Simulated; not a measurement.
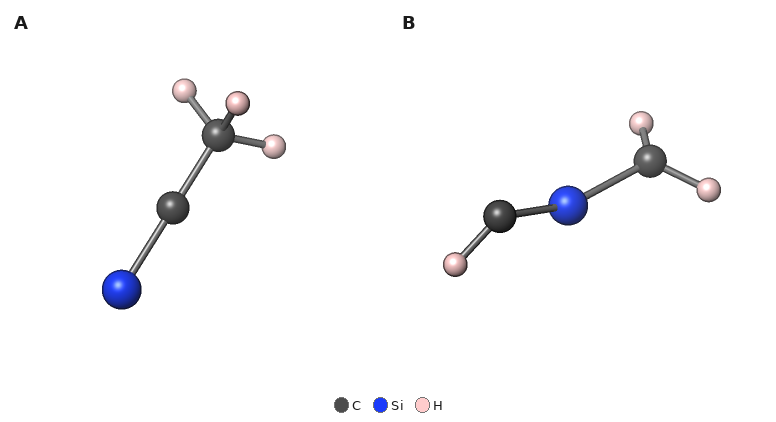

2 stationary structures of one formula. Charge −1, singlet. Geometries: PBE-D4/def2-SVPD. Electronic energies: PBE-D4/def2-SVPD, without zero-point energy. No frequency run is at hand to confirm each as a minimum.

**Which is lowest in energy, and by how much?**

A is lowest; B lies 1.611 eV above it.

Run times: of two timed runs behind this (inputs of 6 atoms), the shorter took 6.5 s of wall time and the longer 12 s, on 2 threads of Arm Neoverse V2. The hosts were shared, and the program was a development build.
